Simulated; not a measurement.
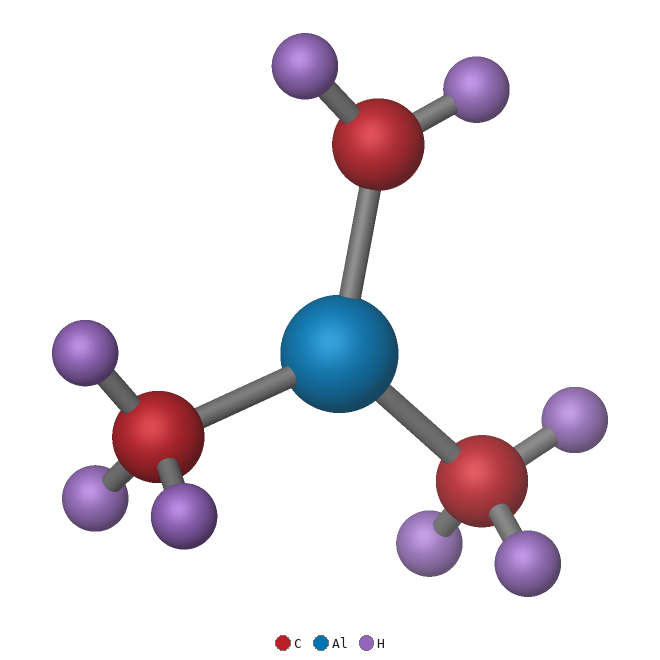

The species is neutral and a spin doublet. Computed geometry: PBE0-D4/def2-TZVP optimisation. Level of theory: UKS CAM-B3LYP-D4/def2-TZVPP.

### What is the dispersion correction?

−15.8 kJ/mol.

### Give the ⟨S²⟩ of the determinant at this level.

0.753.

Cost: the CAM-B3LYP-D4/def2-TZVPP run behind this (12 atoms in its input) took 4 s of wall time on 4 threads of AMD EPYC 7R13. The host was shared with other jobs. The program was a development build.
